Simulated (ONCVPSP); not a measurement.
Run report: Sm, pseudopotential generation

System: samarium (Sm, Z = 62), core [Kr] 4d10, reference valence 4f6 5s2 5p6 6s2, valence charge 16.
Method: ONCV potential, PBEsol, scalar-relativistic, made with ONCVPSP 4.0.1.

## Key numbers

- outcome: generated, with a ghost state
- cutoffs needed: 77 Ha and 87 Ha (the cutoffs at which the residual kinetic energy of the hardest occupied pseudo-wave falls to 1 and 0.1 mHa per electron)
- ghost test: GHOST(-) flagged for s at -27.9 eV, d at -70.6 eV; GHOST(+) flagged for p at 159.6 eV (flags above 300 eV left out)
- configuration tests: 1 of 4 tests not solved
- rms error of d²Exc/dni dnj: 7.73 mHa without and 4.57 mHa with the model core
- largest excitation error among the tests solved: -32 meV (all-electron minus pseudo) for 4f6 5s2 5p5 6s2
- range over which the phases arctan(r R′/R) at the test radius agree within 0.05 rad (a looser test near the poles than one of phase shifts): p: over the whole range computed; d: from about -2.6 Ha upwards; f: over the whole range computed; s: not judged, the stored energies step over a narrow level
- hardware: 1 CPU thread, shared host
- wall time: 7.3 s

## Notes

The potential has a bound ghost state, so it can't be used as it stands. Warnings of the program, in the generation or the tests: wellstate: moderately localized bound state found for n= 5 l= 2; psatom: WARNING lschvkbb convergence error n,l,iter= 4 3 3.

## The input
```
# ATOM AND REFERENCE CONFIGURATION
# atsym  z   nc   nv     iexc    psfile
  Sm 62.00    9    4  -116133      upf
#
#   n    l    f
    1    0    2.00
    2    0    2.00
    2    1    6.00
    3    0    2.00
    3    1    6.00
    3    2   10.00
    4    0    2.00
    4    1    6.00
    4    2   10.00
    4    3    6.00
    5    0    2.00
    5    1    6.00
    6    0    2.00
#
# PSEUDOPOTENTIAL AND OPTIMIZATION
# lmax
    3
#
#   l,   rc,      ep,       ncon, nbas, qcut
    0    2.35    0.00    5    9    5.20
    1    2.05    0.00    3    6    6.00
    2    1.80    0.15    4    8    4.60
    3    1.30    0.00    4    9   13.60
#
# LOCAL POTENTIAL
# lloc, lpopt,  rc(5),   dvloc0
    4    5    1.20    0.00
#
# VANDERBILT-KLEINMAN-BYLANDER PROJECTORs
# l, nproj, debl
    0    2    3.90
    1    2    3.90
    2    3    1.20
    3    2    3.60
#
# MODEL CORE CHARGE
# icmod, fcfact, rcfact
    3    2.00    1.60
#
# LOG DERIVATIVE ANALYSIS
# epsh1, epsh2, depsh
   -3.00    5.00    0.02
#
# OUTPUT GRID
# rlmax, drl
    6.00    0.01
#
# TEST CONFIGURATIONS
# ncnf
    4
# nvcnf
#   n    l    f
    4
    4    3    6.00
    5    0    2.00
    5    1    6.00
    6    0    1.00
#
    4
    4    3    6.00
    5    0    2.00
    5    1    6.00
    6    0    0.00
#
    4
    4    3    5.00
    5    0    2.00
    5    1    6.00
    6    0    0.00
#
    4
    4    3    6.00
    5    0    2.00
    5    1    5.00
    6    0    2.00
#
```

Command:
```bash
oncvpsp.x < Sm.dat > Sm.out
```

## The program's output (extracts)
```
ONCVPSP  (Optimized Norm-Conservinng Vanderbilt PSeudopotential)
scalar-relativistic version 4.0.1

#   n    l    f        energy (Ha)
    1    0    2.00    -1.7147307E+03
    2    0    2.00    -2.8021451E+02
    2    1    6.00    -2.4998551E+02
    3    0    2.00    -6.1385540E+01
    3    1    6.00    -5.1937356E+01
    3    2   10.00    -3.9142458E+01
    4    0    2.00    -1.2188828E+01
    4    1    6.00    -9.0837685E+00
    4    2   10.00    -4.7292359E+00
    4    3    6.00    -9.2204793E-02
    5    0    2.00    -1.5912453E+00
    5    1    6.00    -8.5427839E-01
    6    0    2.00    -1.3233109E-01

Reference configufation results
  iterations    33
  all-electron total energy (Ha)   -1.04235353D+04

Begin loop to  construct optimized pseudo wave functions
and semi-local pseudopoentials for all angular momenta

Calculating optimized projector #   1

 for l=   0

    Fraction of norm inside rc  0.961290
    Optimizing pswf for qcut=   5.20 a_B^-1,  ecut=  13.53 Ha
    Residual kinetic energy error=  2.74D-05 Ha

    Energy error per electron        Cutoff
         Ha          eV             Ha
         0.01000     0.27211        7.61
         0.00100     0.02721       10.37
         0.00010     0.00272       12.28
         0.00001     0.00027       26.15

Calculating optimized projector #   2

 for l=   0

    Fraction of norm inside rc  0.064551
    Optimizing pswf for qcut=   5.20 a_B^-1,  ecut=  13.53 Ha
    Residual kinetic energy error=  1.28D-05 Ha

    Energy error per electron        Cutoff
         Ha          eV             Ha
         0.01000     0.27211        4.61
         0.00100     0.02721        9.01
         0.00010     0.00272       11.55
         0.00001     0.00027       14.58

   Wellstate for l =  1  n =  8
     eigenvalue =   3.0457
     asymptotic potential =   3.5457
     half-point radius =  4.1481

Calculating optimized projector #   1

 for l=   1

    Fraction of norm inside rc  0.777858
    Optimizing pswf for qcut=   5.99 a_B^-1,  ecut=  17.94 Ha
    Residual kinetic energy error=  4.50D-06 Ha

    Energy error per electron        Cutoff
         Ha          eV             Ha
         0.01000     0.27211        4.82
         0.00100     0.02721       11.40
         0.00010     0.00272       14.53
         0.00001     0.00027       17.04

Calculating optimized projector #   2

 for l=   1

    Fraction of norm inside rc  0.109514
    Optimizing pswf for qcut=   5.99 a_B^-1,  ecut=  17.94 Ha
    Residual kinetic energy error=  7.49D-05 Ha

    Energy error per electron        Cutoff
         Ha          eV             Ha
         0.01000     0.27211        8.59
         0.00100     0.02721       14.04
         0.00010     0.00272       17.51
         0.00001     0.00027       36.90

WARNING wellstate: moderately localized bound state found for n= 5 l=  2
WARNING scattering state with energy  0.05000000
WARNING will be used for the first projector

   Wellstate for l =  2  n =  5
     eigenvalue =   0.0500
     asymptotic potential =   0.5500
     half-point radius =  3.3277

   Wellstate for l =  2  n =  6
     eigenvalue =   1.2500
     asymptotic potential =   1.7500
     half-point radius =  3.4906

   Wellstate for l =  2  n =  7
     eigenvalue =   2.4500
     asymptotic potential =   2.9500
     half-point radius =  3.8529

Calculating optimized projector #   1

 for l=   2

    Fraction of norm inside rc  0.306694
    Optimizing pswf for qcut=   4.60 a_B^-1,  ecut=  10.59 Ha
    Residual kinetic energy error=  3.00D-05 Ha

    Energy error per electron        Cutoff
         Ha          eV             Ha
         0.01000     0.27211        5.63
         0.00100     0.02721        7.66
         0.00010     0.00272        9.46
         0.00001     0.00027       21.66

Calculating optimized projector #   2

 for l=   2

    Fraction of norm inside rc  0.206964
    Optimizing pswf for qcut=   4.60 a_B^-1,  ecut=  10.59 Ha
    Residual kinetic energy error=  6.14D-04 Ha

    Energy error per electron        Cutoff
         Ha          eV             Ha
         0.01000     0.27211        6.54
         0.00100     0.02721        9.50
         0.00010     0.00272       80.03
         0.00001     0.00027       96.21

Calculating optimized projector #   3

 for l=   2

    Fraction of norm inside rc  0.116843
    Optimizing pswf for qcut=   4.60 a_B^-1,  ecut=  10.59 Ha
    Residual kinetic energy error=  2.41D-03 Ha

    Energy error per electron        Cutoff
         Ha          eV             Ha
         0.01000     0.27211        7.45
         0.00100     0.02721       31.90
         0.00010     0.00272      113.97
         0.00001     0.00027      127.68

   Wellstate for l =  3  n =  6
     eigenvalue =   3.5078
     asymptotic potential =   4.0078
     half-point radius =  2.7862

Calculating optimized projector #   1

 for l=   3

    Fraction of norm inside rc  0.771077
    Optimizing pswf for qcut=  13.61 a_B^-1,  ecut=  92.64 Ha
    Residual kinetic energy error=  5.01D-05 Ha

    Energy error per electron        Cutoff
         Ha          eV             Ha
         0.01000     0.27211       67.20
         0.00100     0.02721       76.79
         0.00010     0.00272       86.53

Calculating optimized projector #   2

 for l=   3

    Fraction of norm inside rc  0.100605
    Optimizing pswf for qcut=  13.61 a_B^-1,  ecut=  92.64 Ha
    Residual kinetic energy error=  2.70D-05 Ha

    Energy error per electron        Cutoff
         Ha          eV             Ha
         0.01000     0.27211       68.48
         0.00100     0.02721       79.55
         0.00010     0.00272       87.93
         0.00001     0.00027      132.12

Construct Vanderbilt / Kleinmman-Bylander projectors

B matrix Hermiticity error, ll=   0
   1   2    1.0420E-04

  Orthonormal projector coefficients  1.0982E+01  1.1787E+00

B matrix Hermiticity error, ll=   1
   1   2    3.3588E-04

  Orthonormal projector coefficients  9.1336E+00  1.1834E+00

B matrix Hermiticity error, ll=   2
   1   2    1.0890E-04
   1   3   -1.9269E-04
   2   3    9.7336E-05

  Orthonormal projector coefficients -3.8748E+01  5.4319E+00  1.1963E+00

B matrix Hermiticity error, ll=   3
   1   2   -6.1498E-04

  Orthonormal projector coefficients -1.7532E+01 -5.3044E+00

Model core correction analysis
  based on d2Exc/dn_idn_j

d2excae - all-electron derivatives

   -1.780646D-02   -1.284869D-02   -1.005246D-02   -1.628798D-03
   -1.284840D-02   -2.489233D-02   -2.175908D-02   -1.465027D-03
   -1.005221D-02   -2.175907D-02   -2.211903D-02   -2.781633D-03
   -1.628394D-03   -1.464818D-03   -2.781091D-03   -2.665865D-02

d2excps - pseudofunction derivatives with no core correction

   -4.464845D-02   -2.255105D-02   -1.466110D-02   -2.406112D-03
   -2.255159D-02   -2.582599D-02   -2.249486D-02   -1.591896D-03
   -1.466123D-02   -2.249484D-02   -2.293308D-02   -2.864205D-03
   -2.405783D-03   -1.591650D-03   -2.863664D-03   -2.666945D-02

rms 2nd derivative error    7.726312E-03

rmatch, rhocmatch    0.9791    9.0522

Teter function model core charge with specified parameters

d2excps - pseudofunction derivatives with core correction

   -3.375804D-02   -1.752996D-02   -1.200883D-02   -2.035215D-03
   -1.753007D-02   -2.125032D-02   -1.933653D-02   -1.335390D-03
   -1.200876D-02   -1.933639D-02   -2.057492D-02   -2.711246D-03
   -2.034834D-03   -1.335165D-03   -2.710701D-03   -2.664946D-02

rms 2nd derivative error    4.566872E-03

Pseudoatom total energy  -80.725645

Diagnostic tests using Vanderbilt-Kleinman-Bylander pseudopotentials
  1 or more projectors used as specified by nproj input data

   l    rcore       rmatch      e in        delta e   norm test  slope test

   0   2.3590098   2.4306345  -1.5912453  -0.0000012   1.0000684   1.0000602
   0   2.3590098   2.4306345  -0.1323311   0.0000010   1.0000176   1.0000125

   1   2.0557779   2.1181958  -0.8542784  -0.0000030   1.0000616   1.0000706
   1   2.0557779   2.1181958   3.0457216   0.0001461   1.0002573   1.0002573

   2   1.8022732   1.8569941   0.0500000   0.0000093   1.0001350   1.0001350
   2   1.8022732   1.8569941   1.2500000   0.0000100   1.0002195   1.0002195
   2   1.8022732   1.8569941   2.4500000   0.0000019   1.0003041   1.0003041

   3   1.3047571   1.3443723  -0.0922048   0.0000090   1.0002201   1.0001938
   3   1.3047571   1.3443723   3.5077952   0.0001842   1.0003204   1.0003204

 Testing for bound ghosts
   n   l    E NL Schr. Eq   E Basis Diag.   E Cutoff

   1   0       -1.591246       -1.591246     63.10
       0                       -1.025051     63.10  WARNING - GHOST(-)
   2   0       -0.132330       -0.108540     63.10

   2   1       -0.854281       -0.854233     36.68

       2                       -2.594489    135.94  WARNING - GHOST(-)
   3   2       -0.062456       -0.024436    135.94

   4   3       -0.092196       -0.087187    289.94

 Testing for highly-localized positive-energy ghosts
       l    <radius>/rc     E Basis Diag.   E Cutoff

       1        0.567091        5.863462     36.68  WARNING - GHOST(+)

       2        0.349951       63.610680    135.94  WARNING - GHOST(+)

Test configuration 0

   n   l     f        eae           eps        diff
   1   0  2.0000-1714.73071698
   2   0  2.0000 -280.21450617
   2   1  6.0000 -249.98550770
   3   0  2.0000  -61.38553954
   3   1  6.0000  -51.93735562
   3   2 10.0000  -39.14245776
   4   0  2.0000  -12.18882821
   4   1  6.0000   -9.08376851
   4   2 10.0000   -4.72923595
   4   3  6.0000   -0.09220479   -0.09219580    8.99D-06
   5   0  2.0000   -1.59124531   -1.59124646   -1.15D-06
   5   1  6.0000   -0.85427839   -0.85428144   -3.05D-06
   6   0  2.0000   -0.13233109   -0.13233005    1.04D-06

    Total energies and differences
      AE_ref= -1.04235353D+04  AE_tst= -1.04235353D+04  dif=  0.00D+00
      PS_ref= -8.07256454D+01  PS_tst= -8.07256454D+01  dif=  1.14D-11
      PSP excitation error= -1.14D-11

Test configuration 1

   n   l     f        eae           eps        diff
   1   0  2.0000-1714.95616508
   2   0  2.0000 -280.43888387
   2   1  6.0000 -250.21002372
   3   0  2.0000  -61.60855390
   3   1  6.0000  -52.16039869
   3   2 10.0000  -39.36562733
   4   0  2.0000  -12.41236731
   4   1  6.0000   -9.30750280
   4   2 10.0000   -4.95328144
   4   3  6.0000   -0.31664111   -0.31699664   -3.56D-04
   5   0  2.0000   -1.81823721   -1.81794066    2.97D-04
   5   1  6.0000   -1.08067787   -1.08052068    1.57D-04
   6   0  1.0000   -0.30927847   -0.30924169    3.68D-05

    Total energies and differences
      AE_ref= -1.04235353D+04  AE_tst= -1.04233158D+04  dif=  2.20D-01
      PS_ref= -8.07256454D+01  PS_tst= -8.05063993D+01  dif=  2.19D-01
      PSP excitation error=  3.05D-04

Test configuration 2

   n   l     f        eae           eps        diff
   1   0  2.0000-1715.22033636
   2   0  2.0000 -280.70129655
   2   1  6.0000 -250.47262991
   3   0  2.0000  -61.86891563
   3   1  6.0000  -52.42080051
   3   2 10.0000  -39.62621867
   4   0  2.0000  -12.67341177
   4   1  6.0000   -9.56881002
   4   2 10.0000   -5.21499389
   4   3  6.0000   -0.57832354   -0.57938684   -1.06D-03
   5   0  2.0000   -2.08300635   -2.08236342    6.43D-04
   5   1  6.0000   -1.34324387   -1.34286423    3.80D-04

    Total energies and differences
      AE_ref= -1.04235353D+04  AE_tst= -1.04229120D+04  dif=  6.23D-01
      PS_ref= -8.07256454D+01  PS_tst= -8.01025461D+01  dif=  6.23D-01
      PSP excitation error=  2.64D-04

Test configuration 3

psatom: WARNING lschvkbb convergence error n,l,iter=   4   3   3
ea(ii),et,emin,emax -9.219580E-02 -1.014154E-01 -1.014154E-01 -1.014154E-01
run_config: WARNING for fully non-local PS atom, stg. 1
 WARNING no output for configuration 4

Test configuration 4

   n   l     f        eae           eps        diff
   1   0  2.0000-1715.15135787
   2   0  2.0000 -280.62392161
   2   1  6.0000 -250.39651980
   3   0  2.0000  -61.78275773
   3   1  6.0000  -52.33486426
   3   2 10.0000  -39.54090178
   4   0  2.0000  -12.58884957
   4   1  6.0000   -9.48512146
   4   2 10.0000   -5.13230473
   4   3  6.0000   -0.48875348   -0.49011409   -1.36D-03
   5   0  2.0000   -1.98374924   -1.98418693   -4.38D-04
   5   1  5.0000   -1.22983064   -1.23110706   -1.28D-03
   6   0  2.0000   -0.36524674   -0.36511133    1.35D-04

    Total energies and differences
      AE_ref= -1.04235353D+04  AE_tst= -1.04224989D+04  dif=  1.04D+00
      PS_ref= -8.07256454D+01  PS_tst= -7.96880546D+01  dif=  1.04D+00
      PSP excitation error= -1.16D-03
```

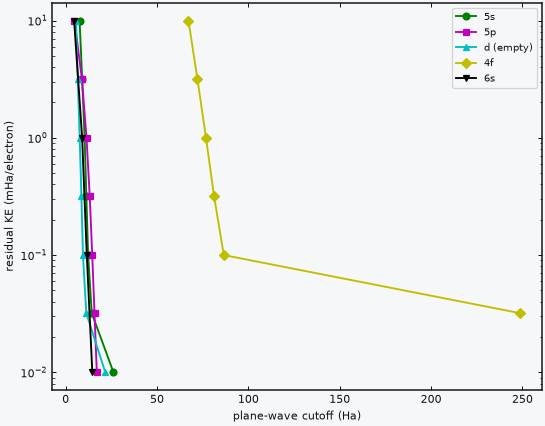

Residual kinetic energy of the pseudo-waves (the first of each channel, and further valence shells) beyond the plane-wave cutoff, as the generator prints it.

- Cutoffs for the occupied states: 77 Ha for 1 mHa and 87 Ha for 0.1 mHa per electron. The first is set by 4f.
- Hardest wave at 1 mHa per electron: 4f, with rc = 1.30 bohr and qcut = 13.6 1/bohr. The optimisation minimises, but can't always remove, the kinetic energy above qcut²/2 = 92.5 Ha, and a larger rc would as a rule soften the wave at some cost in transferability.
- Cutoffs for 1 mHa per electron: 4f: 77 Ha; 5p: 11 Ha; 5s: 10 Ha; 6s: 9.0 Ha; d (empty): 7.7 Ha. The potential isn't sound: its ghost test gives GHOST(-) flagged for s at -27.9 eV, d at -70.6 eV; GHOST(+) flagged for p at 159.6 eV (flags above 300 eV left out).

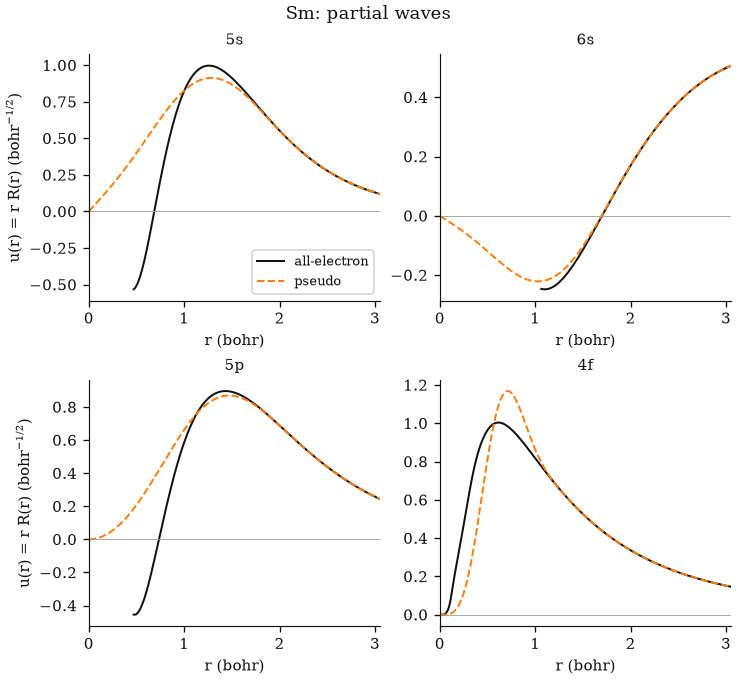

All-electron valence functions (solid) with their pseudo partners (dashed). The innermost oscillations of some all-electron curves aren't drawn. Reference configuration 4f6 5s2 5p6 6s2.

- Matching radii: 5s at 2.35 bohr; 6s at 2.35 bohr; 5p at 2.05 bohr; 4f at 1.30 bohr. The curves merge smoothly, so the plot gives these only roughly.
- Nodes of the pseudo-waves: 5s has no node; 6s has a node at about 1.7 bohr; 5p has no node; 4f has no node. A node in 6s is expected, since a lower shell of the same l is also in the valence and the two must stay orthogonal.

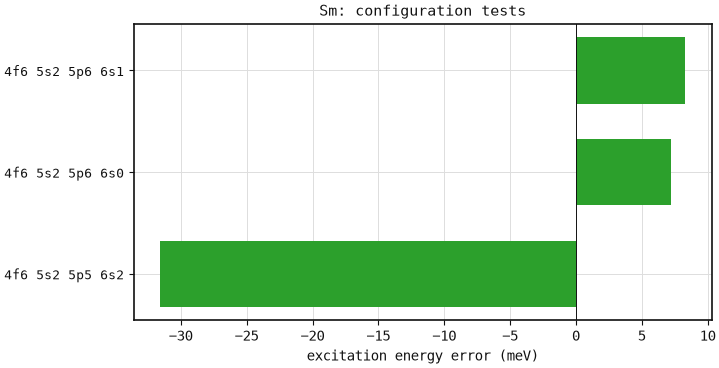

Errors, all-electron minus pseudo, of the energies of valence configurations relative to the unpolarised reference 4f6 5s2 5p6 6s2. Not all tests gave a result: 1 of 4 tests not solved.

- Worst configuration: 4f6 5s2 5p5 6s2 (charge +1): the error is -32 meV on an all-electron energy of +28.20 eV relative to the reference, or 0.11 %.
- Errors in meV: 4f6 5s2 5p6 6s1: +8.3; 4f6 5s2 5p6 6s0: +7.2; 4f6 5s2 5p5 6s2: -32.
- Configurations within 10 meV and within 50 meV: 2 and 3 of 3.
